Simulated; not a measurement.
**As: a trial structure relaxed**

The task: take a trial cell of As to zero force and stress.

Method: DFT PBE, scalar-relativistic, plane waves, PAW.

### 1 Starting point

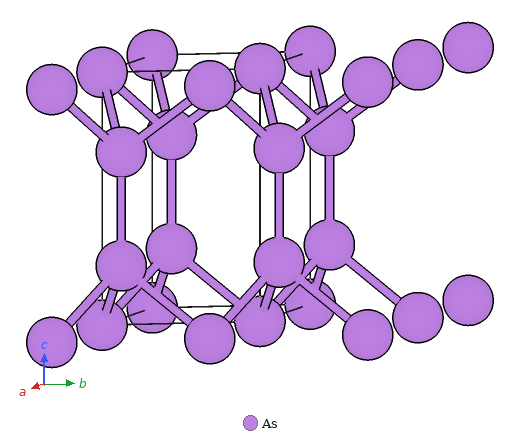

The starting structure, seen slightly off an axis (arsenic purple). 2×2×1 cells are drawn. Atoms on the faces are drawn again on the opposite ones.

Structure file:

```cif
data_structure
_symmetry_space_group_name_H-M 'P-6m2'
_symmetry_Int_Tables_number 187
_cell_length_a 3.3047
_cell_length_b 3.3047
_cell_length_c 5.2094
_cell_angle_alpha 90.000
_cell_angle_beta 90.000
_cell_angle_gamma 120.000
_cell_volume 49.27
loop_
_atom_site_label
_atom_site_type_symbol
_atom_site_symmetry_multiplicity
_atom_site_Wyckoff_symbol
_atom_site_fract_x
_atom_site_fract_y
_atom_site_fract_z
_atom_site_occupancy
As1 As 2 i 0.66667 0.33333 0.72496 1
As2 As 1 a 0.00000 0.00000 0.00000 1
```

The cell is invented: 4-, 6-connected net of one element (P-6m2, No. 187). Lengths come from tabulated atomic sizes and are only a guess.

### 2 Probe: one point on a coarse mesh

The input, input.yaml:

```yaml
crystal:
  lattice:
    - [3.30466265, 0.0, 0.0]
    - [-1.65233132, 2.86192181, 0.0]
    - [0.0, 0.0, 5.20941206]
  atoms:
    - { symbol: As, position: [0.66666667, 0.33333333, 0.7249647] }
    - { symbol: As, position: [0.66666667, 0.33333333, 0.2750353] }
    - { symbol: As, position: [0.0, 0.0, 0.0] }
basis:
  ecutwfc: 420
kpoints:
  mp_grid: { grid: [6, 6, 4] }
hamiltonian:
  xc: pbe
scf:
  occupations: { method: gaussian, width: 0.1 }
  lower_state_search: "off"
output:
  forces: true
  stress: true
  eigenvalues: true
```

Command:

```
$ dft run input.yaml --threads 1 --pin off --max-ram 2560MiB --backend cpu --events-out ev --progress --plain --runs-dir out
```

Output (excerpt; [...] marks lines left out):

```text
[...]
SCF converged after 8 iterations
Free energy (F): -14564.900645 eV
[...]
E sigma→0 (E₀):  -14564.896495 eV
Entropy (-TS):   -0.008300 eV (-2.767 meV/atom)
Fermi energy:    15.442514 eV
[...]
--- Forces (eV/Å), atoms counted from 1 ---
  atom   1  As     0.00000000     0.00000000    -3.57571885
  atom   2  As    -0.00000000    -0.00000000     3.57571885
  atom   3  As    -0.00000000     0.00000000     0.00000000
[...]
--- Stress (GPa, compression-positive) ---
       40.423427       0.000000      -0.000000
        0.000000      40.423427      -0.000000
       -0.000000      -0.000000      61.054046
  P = ⅓ Tr σ = 47.3003 GPa (473.003 kbar)
--- Band table (eV; the first three rows and the last of 21) ---
[...]
```

It took 2.7 s on 1 thread of Arm Neoverse V1, shared host; peak memory 0.27 GiB.

From the probe: pressure 47.3 GPa, largest force 3.58 eV/Å, gap on this mesh none (metal). A cheap, loose relaxation comes first.

### 3 A loose first relaxation

Edit input.yaml of step 2 so:

```diff
@@ -22 +22,6 @@
   eigenvalues: true
+relax:
+  adjacent_minimum: "off"
+  f_tol: 0.04
+  max_steps: 70
+  cell: { stress_tol: 0.4 }
```

Command:

```
$ dft run input.yaml --threads 1 --pin off --max-ram 2560MiB --backend cpu --events-out ev --progress --plain --runs-dir out
```

Output:

```text
Warning: RAYON_NUM_THREADS=1 ignored (pool sized by the plan → 1); use --threads N
Engine: dft, aarch64-unknown-linux-gnu
Pseudopotentials: kind: paw
Pseudopotential: As, paw, valence charge 15, recommended cutoff 420 eV (normal), As.paw
Functional definition: PBE
  parameter kappa = 0.804
  parameter beta = 0.06672455060314922
  exchange = pbe_x(kappa = kappa, mu = beta*pi^2/3)
  correlation = pbe_c(beta = beta)
Crystal: 3 atoms, lattice volume = 49.269 Å³
Basis set: ecut = 420 eV, 977 PW (Γ), exchange–correlation on 48×48×72 points (8 copies of the dense FFT grid, shifted against one another)
Bands: 27, of which v1, the nominal top of the filled ones, is band 23 counted from 1 (22 counted from 0)
Symmetry: 12 space group operations
Space group: P-6m2 (ITA 187), of the structure as read, at distance tolerance 3.7e-5 Å
k-points: 21 of 144 (time reversal used)
Non-local potential: As, projectors of the file, l = 0: 2, l = 1: 2, l = 2: 3, l = 3: 1
PAW form: soft (Blöchl's): semilocal exchange-correlation on the pseudo side does not see the compensation charge
PAW one-centre angular grid: As, 590 points (default); XC on 64 Gauss nodes
Initial density: superposition of atomic densities (neutral atoms: chi_scale 0, normalization atom), corrected by the library's trained network
Initial wavefunctions: pseudopotential atomic-orbital guess
Functional: x = pbe(κ = 0.804, μ = 0.2195149727645171), c = pbe(β = 0.06672455060314922)
SCF iter   1: F=—  HF=-14564.920312 eV  |F-HF|=—  |Δ(HF+E_count)|=         —  Δρ=6.36e-3  dr2=8.14e-2  ethr=1.77e-3  ⟨swp⟩=5.1  Hψ=2279  notcnv=0
preconditioner: auto → Resta (q_TF=auto, 2.687 Å⁻¹)  ε∞=4.6  [insulator: Δε(μ)=0.159 eV  Ē_g=10.805 eV  σ=0.100 eV  W_gap=0.62  n_scr=22 (ndim 8)  ℏωp=20.5 eV  f_vac=0.000  D(μ)=1.28/eV (n_scr^D=2)  ε∞_Penn≈4.6]
SCF iter   2: F=—  HF=-14564.903034 eV  |F-HF|=—  |Δ(HF+E_count)|=   1.73e-2  Δρ=2.94e-3  dr2=1.20e-2  ethr=1.81e-4  ⟨swp⟩=2.0  Hψ=812  notcnv=0  defer=2
SCF iter   3: F=—  HF=-14564.900704 eV  |F-HF|=—  |Δ(HF+E_count)|=   2.33e-3  Δρ=1.00e-3  dr2=5.72e-4  ethr=2.66e-5  ⟨swp⟩=2.0  Hψ=693  notcnv=0  defer=2
SCF iter   4: F=—  HF=-14564.900652 eV  |F-HF|=—  |Δ(HF+E_count)|=   5.17e-5  Δρ=3.71e-4  dr2=8.95e-5  ethr=1.27e-6  ⟨swp⟩=2.0  Hψ=917  notcnv=0  defer=2
SCF iter   5: F=—  HF=-14564.900641 eV  |F-HF|=—  |Δ(HF+E_count)|=   1.09e-5  Δρ=1.17e-4  dr2=6.62e-6  ethr=1.99e-7  ⟨swp⟩=2.0  Hψ=924  notcnv=0  defer=2
SCF iter   6: F=—  HF=-14564.900645 eV  |F-HF|=—  |Δ(HF+E_count)|=   3.78e-6  Δρ=2.60e-5  dr2=2.39e-7  ethr=1.47e-8  ⟨swp⟩=2.0  Hψ=926  notcnv=0  defer=2
SCF iter   7: F=—  HF=-14564.900645 eV  |F-HF|=—  |Δ(HF+E_count)|=   4.52e-8  Δρ=7.17e-6  dr2=4.20e-8  ethr=2.22e-10  ⟨swp⟩=7.0  Hψ=2621  notcnv=0
SCF iter   8: F=-14564.900645 eV  HF=-14564.900645 eV  |F-HF|=3.87e-9  |Δ(HF+E_count)|=   6.66e-8  Δρ=2.96e-6  dr2=3.67e-9  ethr=9.33e-11  ⟨swp⟩=4.1  Hψ=2068  notcnv=0
SCF 1 converged in 8 iterations: F = -14564.900645 eV  dr2 = 3.67e-9
relax step   1: F+E_penalty+E_count = -14564.90064475 eV  Δ(F+E_penalty+E_count) = +0.000e0 eV  max|allowed force component| = 3.576e0 eV/Å  Δτ_max = 0.0000 Å  P = +47.300 GPa  Ω = 49.269 Å³  (8 SCF iters, dr2 threshold 1.00e-7 eV, accepted)
Crystal: 3 atoms, lattice volume = 54.822 Å³
Basis set: ecut = 420 eV, 1087 PW (Γ), exchange–correlation on 48×48×72 points (8 copies of the dense FFT grid, shifted against one another)
Initial density: handed on by an earlier stage of this run
Initial wavefunctions: those handed on with the density
iter 1 solved again at ethr=3.91e-5 eV; its pass at ethr=3.10e-3 eV (dr2=1.76e-2 eV) is discarded
SCF iter   1: F=—  HF=-14566.412481 eV  |F-HF|=—  |Δ(HF+E_count)|=         —  Δρ=6.08e-3  dr2=1.78e-2  ethr=3.91e-5  ⟨swp⟩=2.0  Hψ=3400  notcnv=0
preconditioner: auto → Kerker (q_TF=auto, 2.640 Å⁻¹)  [metal: Δε(μ)=0.047 eV  Ē_g=10.045 eV  σ=0.100 eV  W_gap=0.26  n_scr=22 (ndim 8)  ℏωp=19.4 eV  f_vac=0.000  D(μ)=2.50/eV (n_scr^D=22)]
SCF iter   2: F=—  HF=-14566.413392 eV  |F-HF|=—  |Δ(HF+E_count)|=   9.12e-4  Δρ=4.03e-3  dr2=8.49e-3  ethr=3.91e-5  ⟨swp⟩=2.0  Hψ=983  notcnv=0
SCF iter   3: F=—  HF=-14566.414230 eV  |F-HF|=—  |Δ(HF+E_count)|=   8.38e-4  Δρ=1.03e-3  dr2=8.42e-4  ethr=1.89e-5  ⟨swp⟩=2.2  Hψ=975  notcnv=0
SCF iter   4: F=—  HF=-14566.413948 eV  |F-HF|=—  |Δ(HF+E_count)|=   2.82e-4  Δρ=4.87e-4  dr2=1.42e-4  ethr=1.87e-6  ⟨swp⟩=2.0  Hψ=1038  notcnv=0
SCF iter   5: F=—  HF=-14566.414029 eV  |F-HF|=—  |Δ(HF+E_count)|=   8.09e-5  Δρ=1.07e-4  dr2=7.85e-6  ethr=3.15e-7  ⟨swp⟩=2.0  Hψ=722  notcnv=0
SCF iter   6: F=—  HF=-14566.414033 eV  |F-HF|=—  |Δ(HF+E_count)|=   4.03e-6  Δρ=2.64e-5  dr2=7.65e-7  ethr=1.75e-8  ⟨swp⟩=2.0  Hψ=1038  notcnv=0
SCF iter   7: F=-14566.414033 eV  HF=-14566.414033 eV  |F-HF|=1.11e-7  |Δ(HF+E_count)|=   4.81e-7  Δρ=1.48e-5  dr2=1.86e-7  ethr=6.67e-10  ⟨swp⟩=7.0  Hψ=2833  notcnv=0
SCF 2 converged in 7 iterations: F = -14566.414033 eV  dr2 = 1.86e-7
relax step   2: F+E_penalty+E_count = -14566.41403259 eV  Δ(F+E_penalty+E_count) = -1.513e0 eV  max|allowed force component| = 7.819e-1 eV/Å  Δτ_max = 0.0595 Å  P = +23.860 GPa  Ω = 54.822 Å³  energy of the carried Pulay correction = -1.138e-3 eV  (7 SCF iters, dr2 threshold 3.00e-7 eV, accepted)
Crystal: 3 atoms, lattice volume = 61.778 Å³
Basis set: ecut = 420 eV, 1201 PW (Γ), exchange–correlation on 48×48×72 points (8 copies of the dense FFT grid, shifted against one another)
iter 1 solved again at ethr=2.17e-5 eV; its pass at ethr=3.10e-3 eV (dr2=9.76e-3 eV) is discarded
SCF iter   1: F=—  HF=-14567.090926 eV  |F-HF|=—  |Δ(HF+E_count)|=         —  Δρ=3.60e-3  dr2=9.70e-3  ethr=2.17e-5  ⟨swp⟩=1.7  Hψ=3476  notcnv=0
preconditioner: auto → Kerker (q_TF=auto, 2.588 Å⁻¹)  [metal: Δε(μ)=0.031 eV  Ē_g=9.382 eV  σ=0.100 eV  W_gap=0.17  n_scr=22 (ndim 8)  ℏωp=18.3 eV  f_vac=0.003  D(μ)=2.12/eV (n_scr^D=22)]
SCF iter   2: F=—  HF=-14567.091236 eV  |F-HF|=—  |Δ(HF+E_count)|=   3.10e-4  Δρ=2.46e-3  dr2=4.39e-3  ethr=2.16e-5  ⟨swp⟩=2.0  Hψ=978  notcnv=0
SCF iter   3: F=—  HF=-14567.091786 eV  |F-HF|=—  |Δ(HF+E_count)|=   5.50e-4  Δρ=7.55e-4  dr2=5.71e-4  ethr=9.75e-6  ⟨swp⟩=2.2  Hψ=1039  notcnv=0
SCF iter   4: F=—  HF=-14567.091692 eV  |F-HF|=—  |Δ(HF+E_count)|=   9.45e-5  Δρ=3.27e-4  dr2=1.09e-4  ethr=1.27e-6  ⟨swp⟩=2.0  Hψ=1036  notcnv=0
SCF iter   5: F=—  HF=-14567.091721 eV  |F-HF|=—  |Δ(HF+E_count)|=   2.93e-5  Δρ=6.76e-5  dr2=3.05e-6  ethr=2.43e-7  ⟨swp⟩=2.0  Hψ=723  notcnv=0
SCF iter   6: F=—  HF=-14567.091724 eV  |F-HF|=—  |Δ(HF+E_count)|=   3.15e-6  Δρ=2.26e-5  dr2=4.87e-7  ethr=6.79e-9  ⟨swp⟩=2.0  Hψ=1039  notcnv=0
SCF iter   7: F=-14567.091724 eV  HF=-14567.091724 eV  |F-HF|=1.38e-8  |Δ(HF+E_count)|=   3.41e-7  Δρ=1.03e-5  dr2=7.35e-8  ethr=6.67e-10  ⟨swp⟩=6.7  Hψ=2669  notcnv=0
SCF 3 converged in 7 iterations: F = -14567.091724 eV  dr2 = 7.35e-8
relax step   3: F+E_penalty+E_count = -14567.09172372 eV  Δ(F+E_penalty+E_count) = -6.777e-1 eV  max|allowed force component| = 1.138e-1 eV/Å  Δτ_max = 0.0092 Å  P = +9.504 GPa  Ω = 61.778 Å³  energy of the carried Pulay correction = -2.403e-3 eV  (7 SCF iters, dr2 threshold 3.00e-7 eV, accepted)
[... 10 lines left out ...]
relax step   4: F+E_penalty+E_count = -14567.28508138 eV  Δ(F+E_penalty+E_count) = -1.934e-1 eV  max|allowed force component| = 8.221e-2 eV/Å  Δτ_max = 0.0121 Å  P = +2.343 GPa  Ω = 67.838 Å³  energy of the carried Pulay correction = -3.386e-3 eV  (5 SCF iters, dr2 threshold 3.00e-7 eV, accepted)
[... 10 lines left out ...]
relax step   5: F+E_penalty+E_count = -14567.29944175 eV  Δ(F+E_penalty+E_count) = -1.436e-2 eV  max|allowed force component| = 5.436e-2 eV/Å  Δτ_max = 0.0056 Å  P = +0.195 GPa  Ω = 69.551 Å³  energy of the carried Pulay correction = -3.645e-3 eV  (5 SCF iters, dr2 threshold 3.00e-7 eV, accepted)
[... 7 lines left out ...]
relax step   6: F+E_penalty+E_count = -14567.29962654 eV  Δ(F+E_penalty+E_count) = -1.848e-4 eV  max|allowed force component| = 3.469e-2 eV/Å  Δτ_max = 0.0017 Å  P = +0.019 GPa  Ω = 69.781 Å³  energy of the carried Pulay correction = -3.680e-3 eV  (3 SCF iters, dr2 threshold 1.85e-7 eV, accepted)
[... 11 lines left out ...]
relax step   7: F+E_penalty+E_count = -14567.33280832 eV  Δ(F+E_penalty+E_count) = -3.318e-2 eV  max|allowed force component| = 4.111e-2 eV/Å  Δτ_max = 0.0000 Å  P = +0.903 GPa  Ω = 69.781 Å³  stress off target by 9.77e-1 GPa  SCF on the basis re-selected at this cell (its energy is not comparable with the rows above)  (6 SCF iters)
[... 11 lines left out ...]
relax step   8: F+E_penalty+E_count = -14567.33706271 eV  Δ(F+E_penalty+E_count) = -4.254e-3 eV  max|allowed force component| = 1.956e-3 eV/Å  Δτ_max = 0.0050 Å  P = +0.185 GPa  Ω = 70.876 Å³  energy of the carried Pulay correction = -1.526e-4 eV  (5 SCF iters, dr2 threshold 3.00e-7 eV, accepted)
iter 1 solved again at ethr=8.38e-8 eV; its pass at ethr=3.10e-3 eV (dr2=3.77e-5 eV) is discarded
SCF iter   1: F=—  HF=-14567.337198 eV  |F-HF|=—  |Δ(HF+E_count)|=         —  Δρ=1.39e-5  dr2=2.74e-8  ethr=8.38e-8  ⟨swp⟩=2.8  Hψ=3492  notcnv=0
preconditioner: auto → LDOS  [metal: Δε(μ)=0.103 eV  Ē_g=8.737 eV  σ=0.100 eV  W_gap=0.46  n_scr=22 (ndim 8)  ℏωp=17.1 eV  f_vac=0.022  D(μ)=1.85/eV (n_scr^D=8)  β→1.0]
SCF iter   2: F=—  HF=-14567.337196 eV  |F-HF|=—  |Δ(HF+E_count)|=   1.52e-6  Δρ=6.05e-6  dr2=2.62e-8  ethr=6.08e-11  ⟨swp⟩=3.4  Hψ=1317  notcnv=0
SCF iter   3: F=—  HF=-14567.337196 eV  |F-HF|=—  |Δ(HF+E_count)|=   8.69e-8  Δρ=1.44e-6  dr2=5.10e-10  ethr=4.27e-12  ⟨swp⟩=3.3  Hψ=2694  notcnv=0
SCF iter   4: F=-14567.337196 eV  HF=-14567.337196 eV  |F-HF|=1.82e-11  |Δ(HF+E_count)|=   9.95e-9  Δρ=2.25e-7  dr2=4.98e-11  ethr=1.13e-12  ⟨swp⟩=4.0  Hψ=1999  notcnv=0
SCF 9 converged in 4 iterations: F = -14567.337196 eV  dr2 = 4.98e-11
relax step   9: F+E_penalty+E_count = -14567.33719622 eV  Δ(F+E_penalty+E_count) = -1.335e-4 eV  max|allowed force component| = 1.937e-3 eV/Å  Δτ_max = 0.0000 Å  P = +0.182 GPa  Ω = 70.876 Å³  stress off target by 2.66e-1 GPa  SCF on the basis re-selected at this cell (its energy is not comparable with the rows above)  (4 SCF iters)
basis re-selected at this cell: Δ(F+E_penalty+E_count) = -1.335e-4 eV, ΔP = -0.002 GPa vs the last step (what re-selecting the basis moved, of the pressure what is left beyond the Pulay correction that the steps carried, after the strain that the cell walked since its last selection, with what the two solves' SCF thresholds leave and, on support functions, any second-order correction that the steps lacked; it is no measure of the basis error at this ecutwfc). This SCF's stress stands 2.66e-1 GPa from its target on what of the cell is left free (relax.cell.stress_tol is 4.00e-1 GPa) and its largest allowed force component is 1.94e-3 eV/Å (relax.f_tol is 4.00e-2 eV/Å): within both
SCF converged after 4 iterations
Free energy (F): -14567.337196 eV
Harris-Foulkes:  -14567.337196 eV  (|F-HF|=1.82e-11)
Internal energy: -14567.327965 eV  (E = F + TS)
E sigma→0 (E₀):  -14567.332581 eV
Entropy (-TS):   -0.009231 eV (-3.077 meV/atom)
Fermi energy:    8.965053 eV
--- Per-component energies (eV) ---
  E_band       = -761.978775
  E_kinetic    = 305.214358
  E_local      = -5425.215030  (includes V_loc(G=0)·N_el)
  E_nonlocal   = -2012.649312
  E_hartree    = 2953.304735
  E_xc         = -236.563489
  E_vxc        = -236.061676  (∫ρ·V_xc dr)
  E_paw        = -5503.000132  (= ΣΔE_a)
  E_vpaw       = 700.123141  (= ΣTr[D̂ρ^β])
  E_aug_tail   = 0.000021  (compensation charges beyond the density's cutoff)
  E_ewald      = -4648.419116
  E_smearing   = -0.009231  (= −TS)
  E_closure    = -0.000000  (closes the sum)
  Σ components = -14567.337196   (vs F -14567.337196, Δ=0.00e0)
--- Forces (eV/Å), atoms counted from 1 ---
  atom   1  As    -0.00000000     0.00000000     0.00193739
  atom   2  As    -0.00000000     0.00000000    -0.00193739
  atom   3  As     0.00000000    -0.00000000     0.00000000
  max |Σ_I F_I| component: 1.27e-17 eV/Å
--- Stress (GPa, compression-positive) ---
        0.265648       0.000000       0.000000
       -0.000000       0.265648      -0.000000
        0.000000      -0.000000       0.016082
  P = ⅓ Tr σ = 0.1825 GPa (1.825 kbar)
--- Band table (eV; the first three rows and the last of 21) ---
  k-point 0: bands = ["-27.1962", "-27.1962", "-27.1957", "-27.1932", "-27.1932", "-26.9021", "-26.8335", "-26.8335", "-26.7923", "-26.7923", "-26.7757", "-26.7716", "-26.7716", "-26.7649", "-26.7649", "-5.2678", "-1.0743", "-0.4845", "7.4003", "7.4003", "7.4900", "10.1541", "10.5631", "10.5631", "10.9294", "10.9294", "13.9742"]
  k-point 1: bands = ["-27.1963", "-27.1963", "-27.1956", "-27.1931", "-27.1931", "-26.8991", "-26.8327", "-26.8327", "-26.7931", "-26.7931", "-26.7789", "-26.7707", "-26.7707", "-26.7658", "-26.7658", "-5.0549", "-2.5256", "1.3634", "6.6436", "7.5843", "7.5843", "9.7728", "9.7728", "10.1995", "11.4049", "11.4049", "12.8688"]
  k-point 2: bands = ["-27.1964", "-27.1964", "-27.1954", "-27.1930", "-27.1930", "-26.8960", "-26.8320", "-26.8320", "-26.7939", "-26.7939", "-26.7822", "-26.7692", "-26.7692", "-26.7673", "-26.7673", "-4.7132", "-3.3748", "2.9299", "5.3254", "7.8568", "7.8568", "9.1867", "9.1867", "10.5896", "11.6068", "11.6068", "11.6833"]
  k-point 20: bands = ["-27.1970", "-27.1935", "-27.1934", "-27.1905", "-27.1898", "-26.8948", "-26.8347", "-26.8312", "-26.7972", "-26.7962", "-26.7814", "-26.7701", "-26.7693", "-26.7659", "-26.7649", "-2.2143", "-1.8861", "-1.2707", "4.2148", "4.3568", "6.0715", "7.3977", "8.1000", "10.5822", "11.7468", "12.7810", "14.5139"]
--- Relaxed structure (7 steps of the walk, 7 accepted, 2 SCFs on fresh bases) ---
  F+E_penalty+E_count = -14567.33719622 eV   max|allowed force component| = 1.937e-3 eV/Å   (the final SCF, on the basis selected at the relaxed cell)
  cell:  # Å, volume = 70.8758 Å³
    - [3.787961453181607, -3.3089316278655635e-9, -2.3509778361038753e-34]
    - [-1.893980723725185, 3.280470848665957, 1.6609981655861487e-34]
    - [-3.7060400948141744e-34, 8.837480226095339e-35, 5.703694788275322]
  atoms:
    - { symbol: As, position: [0.6666666666666667, 0.33333333333333337, 0.7143052224830048] }
    - { symbol: As, position: [0.6666666666666667, 0.33333333333333337, 0.28569477751699535] }
    - { symbol: As, position: [3.289549685743081e-17, 3.700743442989876e-17, -4.994969075195811e-19] }
```

Wall time 28 s (1 thread of Arm Neoverse V1, shared host); peak memory 0.31 GiB.

Relaxation path:

| step | E - E(step 1) (eV/cell) | largest force component (eV/Å) | pressure (GPa) | volume (Å³) |
| --- | --- | --- | --- | --- |
| 1 | 0.0000 | 3.5757 | 47.30 | 49.27 |
| 2 | -1.5134 | 0.7819 | 23.86 | 54.82 |
| 3 | -2.1911 | 0.1138 | 9.50 | 61.78 |
| 4 | -2.3844 | 0.0822 | 2.34 | 67.84 |
| 5 | -2.3988 | 0.0544 | 0.20 | 69.55 |
| 6 | -2.3990 | 0.0347 | 0.02 | 69.78 |
| 7 | -2.4322 | 0.0411 | 0.90 | 69.78 |
| 8 | -2.4364 | 0.0020 | 0.18 | 70.88 |
| 9 | -2.4366 | 0.0019 | 0.18 | 70.88 |

Step 1 is the start. Steps 7, 9 each repeat the geometry before them on a plane-wave basis chosen anew, so the energy can jump there without any move.

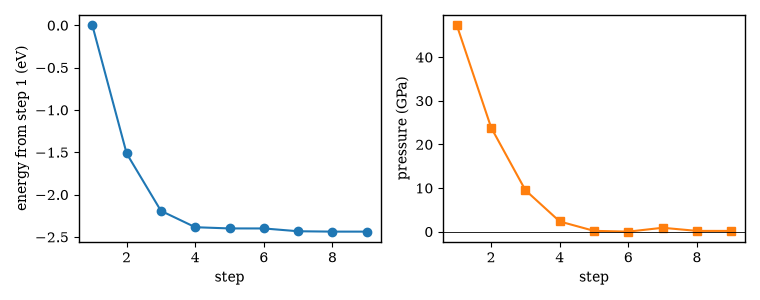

Energy and pressure along the relaxation.

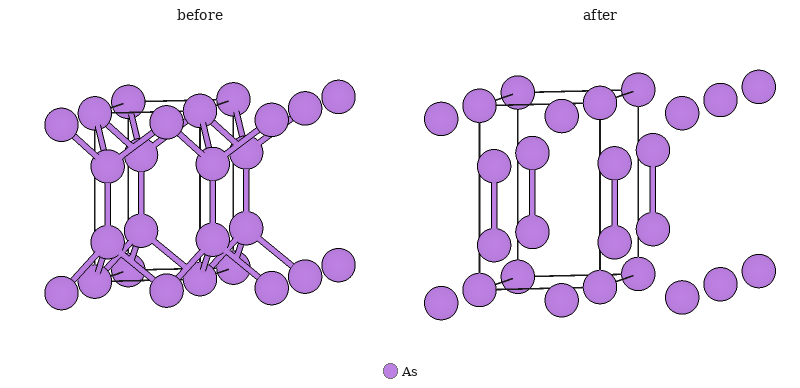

The structure before (left) and after (right) the relaxation, drawn at the same scale.

|  | before | after | change |
| --- | --- | --- | --- |
| a (Å) | 3.305 | 3.788 | +14.6 % |
| b (Å) | 3.305 | 3.788 | +14.6 % |
| c (Å) | 5.209 | 5.704 | +9.5 % |
| volume (Å³/atom) | 16.42 | 23.63 | +43.9 % |
| shortest distance (Å) | 2.344 | 2.445 | +4.3 % |
| space group (0.01 Å) | P-6m2 | P-6m2 | same |

The run keeps the 12 symmetry operations of the start, so it could not have lowered the symmetry.

(Continued in part 2 of 3.)
